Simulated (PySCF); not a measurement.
Coordinates of C₂H₃Cl, SMILES C=CCl (Å):

```xyz
6

C     -0.7311    -0.1274    -0.0055
C      0.5437     0.2473     0.0051
Cl     1.8627    -0.8658     0.0100
H     -1.0243    -1.1794    -0.0109
H     -1.5150     0.6331    -0.0089
H      0.8641     1.2920     0.0104
```

Simulated rotational absorption lines between 5 and 60 GHz at 40 K: rigid rotor with the equilibrium constants and dipole of one optimised conformer (PBE0-D3(BJ)/def2-SVP, PySCF 2.14.0), commonest isotopes; no centrifugal distortion, hyperfine structure, internal rotation or nuclear-spin weights; lines within 1 MHz of each other are summed.

**What are the rotational constants, and what kind of rotor is it?**

Rotational constants A, B, C = 57.47, 6.009, 5.440 GHz; Ray's κ = −0.98, a near-prolate asymmetric top.

**Which dipole components drive the lines?**

|μa|, |μb|, |μc| = 1.25, 0.42, 0.00 D; a-type lines carry 93 % of the intensity in this range.

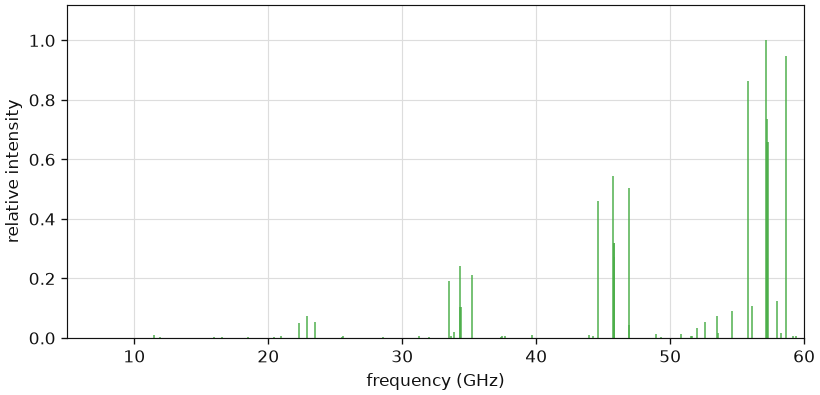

Note: coarse grid, loose stop and no frequency check, small forces are noise and the end may be a saddle.

Run time: the PBE0-D3(BJ)/def2-SVP geometry optimisation behind this (6 atoms in its input) took 3.7 s of wall time on one thread (processor not recorded).
